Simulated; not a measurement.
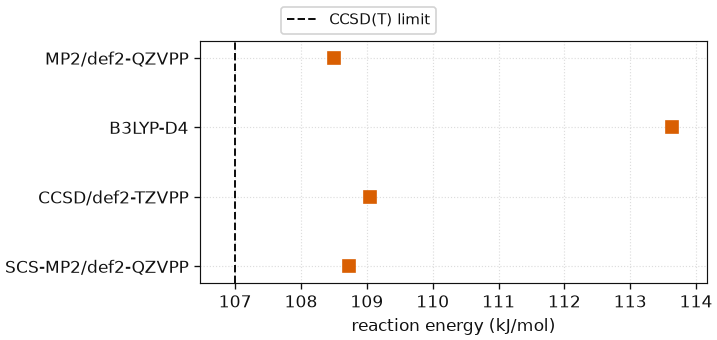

Electronic reaction energy of BN₂H₄F (NB(N)F) + H₂ ([H][H]) → BN₂H₅ (NBN) + HF (F) (SMILES in brackets) at several levels (functionals in def2-TZVPP unless a basis is named), isolated molecules at PBE0-D4 triple-zeta geometries, minima by their frequencies, no zero-point or thermal terms. The line is frozen-core CCSD(T) at the basis limit (MP2 extrapolated from triple and quadruple zeta, plus CCSD(T) less MP2 in a smaller set). The distance of MP2/def2-QZVPP, CCSD/def2-TZVPP and SCS-MP2/def2-QZVPP to the limit includes basis error.

> What do zero-point energy and temperature add?

Zero-point change 15.0 kJ/mol; at 298.15 K and 1 bar the CCSD(T) limit plus thermal terms gives an enthalpy of reaction of 120.0 and a free energy of 114.4 kJ/mol (harmonic PBE0-D4 modes, ideal gas).

> Give the values.

```csv
level,kJ/mol,less CCSD(T) limit
MP2/def2-QZVPP,108.5,1.5
B3LYP-D4,113.6,6.6
CCSD/def2-TZVPP,109.0,2.0
SCS-MP2/def2-QZVPP,108.7,1.7
CCSD(T) limit,107.0,0.0
```
